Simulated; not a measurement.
# Electron bands of honeycomb SiC bilayer in an electric field

Honeycomb SiC bilayer, a = 3.145 Å in the plane. Computed with PBE (a plane-wave cutoff of 420 eV and 18 × 18 × 1 k-points). The field stands at right angles to the layer. Each panel has its zero at its own valence-band top.

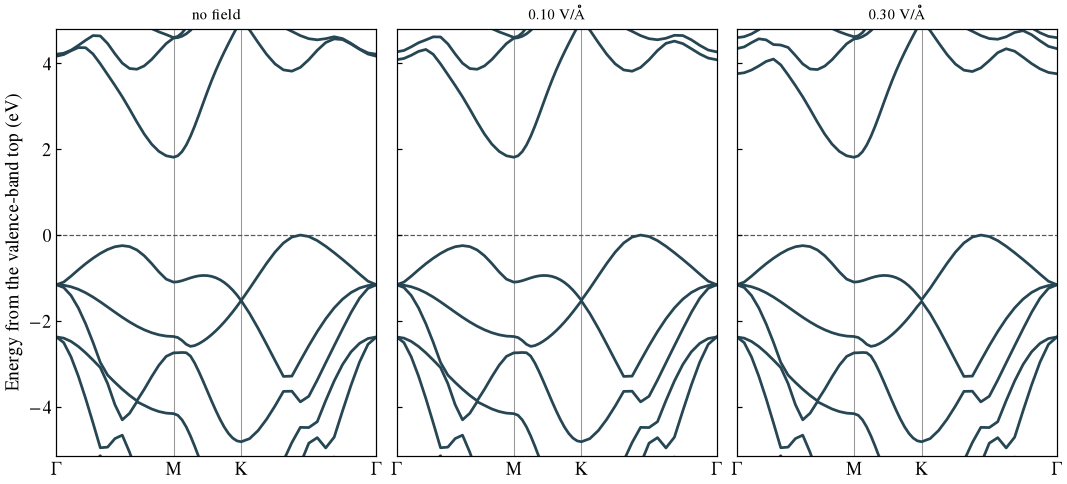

```
   field  gap on the path (eV)  smallest vertical gap (eV)                                     valence top  conduction bottom
no field                  1.81                        2.78  between K and Γ (about 44 % of the way from K)                  M
0.10 V/Å                  1.81                        2.78  between K and Γ (about 44 % of the way from K)                  M
0.30 V/Å                  1.81                        2.78  between K and Γ (about 44 % of the way from K)                  M
```

The gap on this path changes by less than 0.01 eV. Gaps from PBE tend to fall short of measured ones, often by a third or more.

What the underlying runs cost (PBE-D3(BJ), SiC, 4 atoms, k-mesh 18×18×1, cutoff 420 eV), all on 2 threads of Intel Xeon at 2.50GHz (Skylake/Cascade Lake), shared host:

| run | runs | wall time |
| --- | --- | --- |
| SCF, bands and DOS | 1 | 20 s |
| SCF and bands | 2 | 22 to 23 s each |
